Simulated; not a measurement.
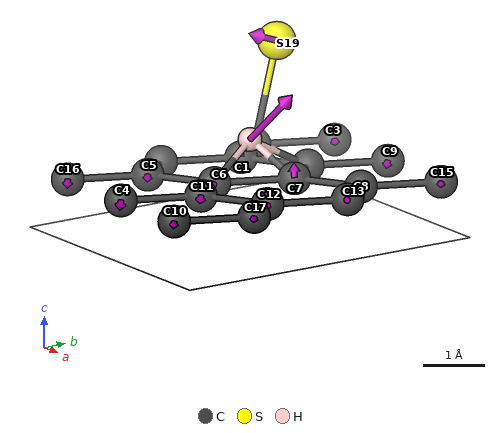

A relaxation of a slab of composition HC18S. The starting structure is drawn; purple arrows show the displacements, at their true length.

The picture is a ball-and-stick view of the cell of the calculation, outlined in the plane, without the vacuum (origin shifted), seen slightly off an axis.

It is SH on graphene monolayer, set down by a guess. The run was meant to prepare an end point of a later path (dissociation) calculation, from a guessed geometry; whether the relaxed structure still is that end point isn't judged here.

Level of theory: DFT PBEsol, scalar-relativistic, plane waves, PAW. Settings: plane-wave cutoff 420 eV; k-point mesh 2 × 2 × 1; occupations gaussian; smearing width 0.02 eV; collinear spin; atoms relaxed in a fixed cell; force threshold 0.03 eV/Å; at most 60 steps.

Question: Which element moves most?

Answer: Hydrogen: up to 1.25 Å, against 0.60 Å for sulfur.

Question: What happened in the run?

Answer: Over 15 accepted moves (16 points after the start) the energy falls by 3.698 eV per cell of the calculation. Largest force component: 4.3 eV/Å at the start, 0.014 eV/Å at the end. The line search rejected the trial step at point 13 of the run, counted from 0. The atom that moves furthest relative to the structure's centre is the H atom (1.25 Å at 47° to the normal (+c side)). By element the largest moves are H 1.25 Å, S 0.60 Å, C 0.28 Å. The cell stays as it was. Some distances before and after: C–H 1.375 → 2.065 Å, C–H 1.375 → 2.042 Å, C–S 2.186 → 2.802 Å, C–S 2.186 → 1.918 Å. Bond angles that change, for instance: C–C–H 149.5° → 102.9°, C–C–H 64.5° → 102.7°, C–C–H 64.5° → 102.1°. The program noted that the starting moments weren't kept. The run took 67 s on 2 threads of AMD EPYC 9R45 96-Core Processor (Zen 5), with other jobs on the host, peak memory 1.1 GiB.

Limits of the set-up: the periodic images lie only 7.4 Å apart, so the values are limited by the cell's size.
